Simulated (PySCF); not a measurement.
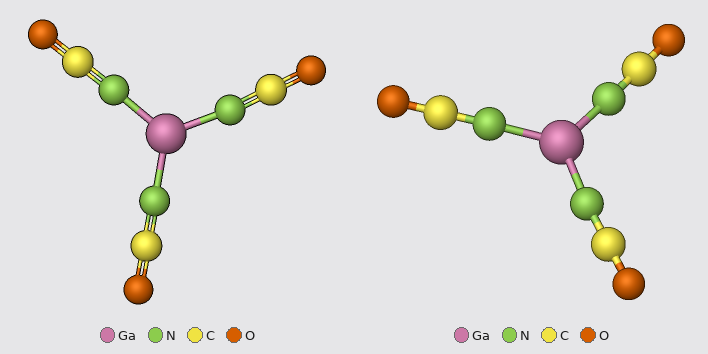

The same structure drawn twice, from different directions.

Computed geometry: PBE0-D3(BJ)/def2-SVP optimisation. No frequency run is at hand to confirm it as a minimum.

Describe the molecule.

It has 10 atoms: 3 carbon, 1 gallium, 3 nitrogen and 3 oxygen (C₃GaN₃O₃). SMILES: `O=C=[N][Ga]([N]=C=O)[N]=C=O`. All atoms lie on one plane. Coordination: 1 Ga trigonal planar; 3 N linear; 3 C linear.

The PBE0-D3(BJ)/def2-SVP geometry optimisation behind this (10 atoms in its input) took 2.3 min (wall time) on one thread of Arm Neoverse V2, with a peak memory of 0.61 GiB. The host was shared with other jobs.
